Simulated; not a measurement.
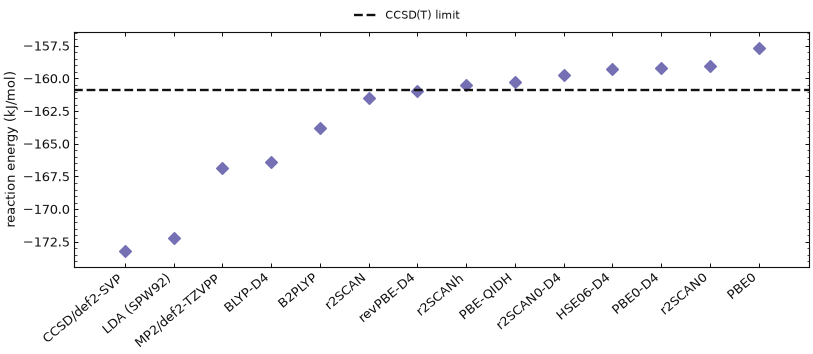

Electronic reaction energy of CH₆AlB (C[BH][AlH2]) + CH₅N (CN) → CH₇AlBN (CN[BH][AlH2]) + CH₄ (C) (SMILES in brackets) at several levels (functionals in def2-TZVPP unless a basis is named), isolated molecules at PBE0-D4 triple-zeta geometries, minima by their frequencies, no zero-point or thermal terms. The line is frozen-core CCSD(T) at the basis limit (MP2 extrapolated from triple and quadruple zeta, plus CCSD(T) less MP2 in a smaller set). B2PLYP and PBE-QIDH hold a correlation term that converges slowly with the basis, so part of the distance to the limit is basis error. No dispersion term is added to B2PLYP, r2SCAN, r2SCANh, PBE-QIDH, r2SCAN0 and PBE0. The distance of CCSD/def2-SVP and MP2/def2-TZVPP to the limit includes basis error.

What do zero-point energy and temperature add?

Zero-point change 3.5 kJ/mol; at 298.15 K and 1 bar the CCSD(T) limit plus thermal terms gives an enthalpy of reaction of −156.9 and a free energy of −147.3 kJ/mol (harmonic PBE0-D4 modes, ideal gas).

Which level comes closest to the line (CCSD(T) limit), and which misses most?

Closest revPBE-D4 (−160.9 kJ/mol), against −160.9 kJ/mol; farthest CCSD/def2-SVP (−173.2 kJ/mol).

Note: one conformer of each flexible molecule.
